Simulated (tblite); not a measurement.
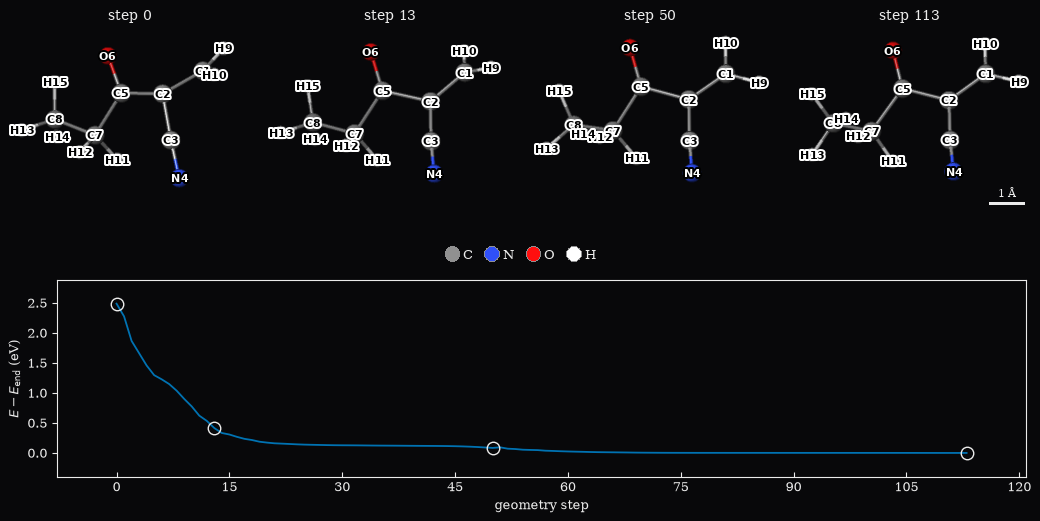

Frames of a relaxation of C$_{6}$H$_{7}$NO (charge +1, multiplicity 2), marked on the history of the run. A ball-and-stick model, seen at a tilt.

All numbers below come from GFN2-xTB geometry optimisation, gas phase (tblite 0.8.0). 

What happens along the run?

The largest move after the best rigid fit is that of H9, 1.08 Å. Largest moves by element: H 1.08 Å, C 0.50 Å, N 0.38 Å, O 0.23 Å. Among the contacts that change: C1–C2 1.483 → 1.329 Å, C2–C5 1.477 → 1.530 Å, C5–O6 1.225 → 1.179 Å, C3–N4 1.179 → 1.142 Å. Among the angles between lasting bonds that change: C2–C5–C7 124.0° → 112.0°, O6–C5–C7 117.5° → 126.5°, C1–C2–C3 114.6° → 123.3°. Among other motions, groups turn about C7–C8 by about 60°. Over 113 geometry steps the energy falls by 2.488 eV. The run took 0.72 s on 1 thread of Arm Neoverse V1 (shared host). From step 0 to 13: H10 moves most (0.74 Å), energy −2.073 eV. From step 13 to 50: H9 moves most (0.58 Å), energy −0.331 eV. From step 50 to 113: H14 moves most (0.44 Å), energy −0.084 eV.

| step | E − E(0), eV |
| --- | --- |
| 0 | 0.0000 |
| 1 | -0.2123 |
| 2 | -0.6207 |
| 3 | -0.8257 |
| 4 | -1.0306 |
| 5 | -1.1915 |
| 6 | -1.2609 |
| 7 | -1.3400 |
| 8 | -1.4515 |
| 9 | -1.5880 |
| 10 | -1.7134 |
| 15 | -2.1803 |
| 21 | -2.3270 |
| 26 | -2.3519 |
| 32 | -2.3614 |
| 37 | -2.3664 |
| 43 | -2.3717 |
| 48 | -2.3889 |
| 53 | -2.4224 |
| 59 | -2.4590 |
| 64 | -2.4744 |
| 70 | -2.4830 |
| 75 | -2.4856 |
| 80 | -2.4861 |
| 86 | -2.4862 |
| 91 | -2.4864 |
| 97 | -2.4865 |
| 102 | -2.4866 |
| 108 | -2.4873 |
| 113 | -2.4876 |
